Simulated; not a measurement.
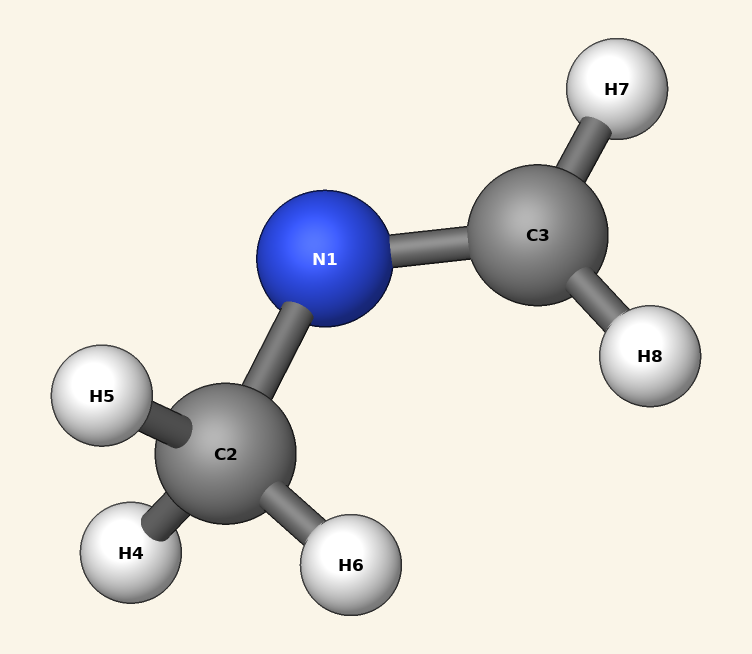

The questions are on Mulliken charges. The computed structure is the end point of a PBE0-D4/def2-TZVP optimisation. Level of theory: RKS PBE0-D4/def2-TZVP.

Q: Which atom carries the highest charge (most positive or least negative)?

A: H4, H5 (0.14 e).

Q: And the lowest?

A: C2 (−0.24 e).

List the Mulliken charges.

| atom | value (e) |
| --- | --- |
| N1 | −0.17 |
| C2 | −0.24 |
| C3 | −0.16 |
| H4 | 0.14 |
| H5 | 0.14 |
| H6 | 0.09 |
| H7 | 0.13 |
| H8 | 0.09 |

Mulliken values depend strongly on the basis set and can even reverse the polarity of a bond.

Timing: the PBE0-D4/def2-TZVP vibrational analysis behind this (8 atoms in its input) took 27 s on 4 threads of Arm Neoverse V1. The host was shared, so the time is rough. The program was a development build.
